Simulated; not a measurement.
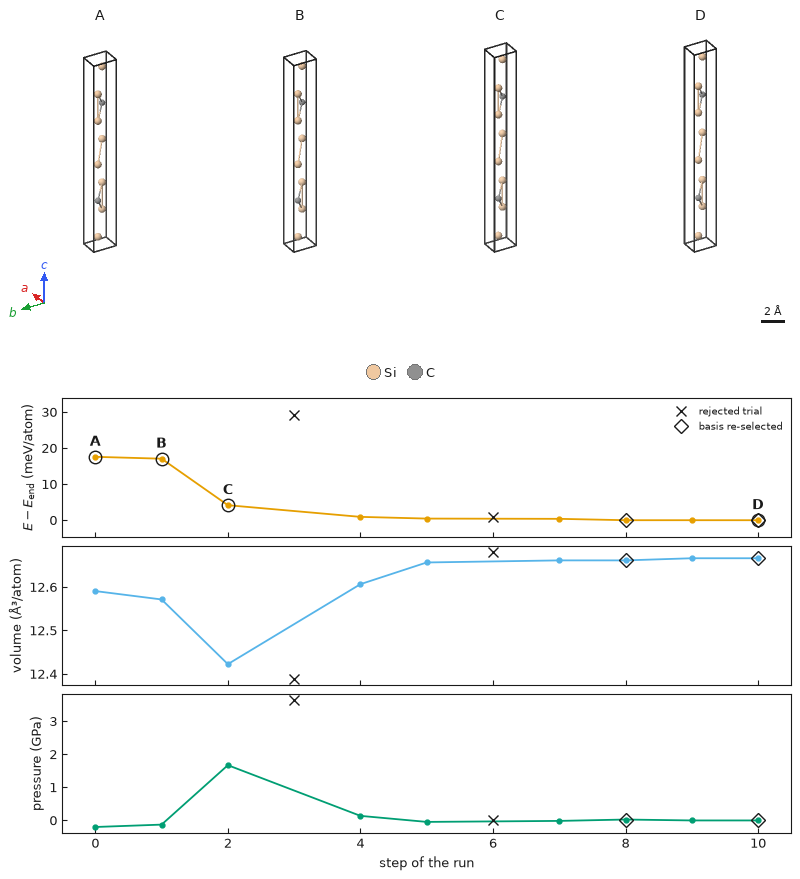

Frames of a relaxation of crystalline Si$_{4}$C (a generated structure, set up in P6_3/mmc), marked on the history of the run. A ball-and-stick model of the cell of the calculation, seen from a free direction.

Level of theory: DFT PBE, scalar-relativistic, plane waves, PAW. (plane-wave cutoff 420 eV; k-point mesh 12 × 12 × 4; occupations gaussian; smearing width 0.1 eV; no spin polarisation; cell and atoms relaxed; force threshold 0.01 eV/Å; at most 80 steps)

Question: Describe the path.

Answer: The largest moves relative to the cell, 0.079 Å, are those of Si atoms. C stays in place. The volume changes by +0.6 %, with a = b 2.931 → 2.857 Å (−2.5 %), c 16.926 → 17.919 Å (+5.9 %). Some distances before and after: Si–Si 2.533 → 2.642 Å, C–Si 2.085 → 2.046 Å, Si–Si 2.437 → 2.422 Å. Bond angles that change, for instance: Si–Si–Si 70.7° → 65.5°. The space group stays P6_3/mmc (No. 194). Over 6 accepted moves (10 points after the start) the energy falls by 17.6 meV per atom. Largest force component: 0.11 eV/Å at the start, 0.00042 eV/Å at the end. The pressure goes from −0.20 to 0.00 GPa. The line search rejected the trial steps at points 3, 6 of the run, counted from 0. The SCF was repeated twice at an unchanged geometry on a basis and grid sized afresh for the cell, which shifted the energy by 0.4 meV per atom at most. Energy changes below include the shifts from bases selected anew. From step 0 to 1: volume −0.2 %, energy −0.5 meV per atom. From step 1 to 2: Si atoms move most (0.06 Å), volume −1.2 %, energy −12.9 meV per atom. From step 2 to 10: Si atoms move most (0.04 Å), volume +2.0 %, energy −4.2 meV per atom.

Cost: the PBE cell relaxation behind this (10 atoms in its input) took 2 min of wall time on one thread of Intel Xeon Platinum 8488C (Sapphire Rapids), with a peak memory of 0.51 GiB. Launch command: `dft run input.yaml --threads 1 --pin off --max-ram 2560MiB --backend cpu --events-out ev --progress --plain --runs-dir out`. The host was shared, and the program was a development build.
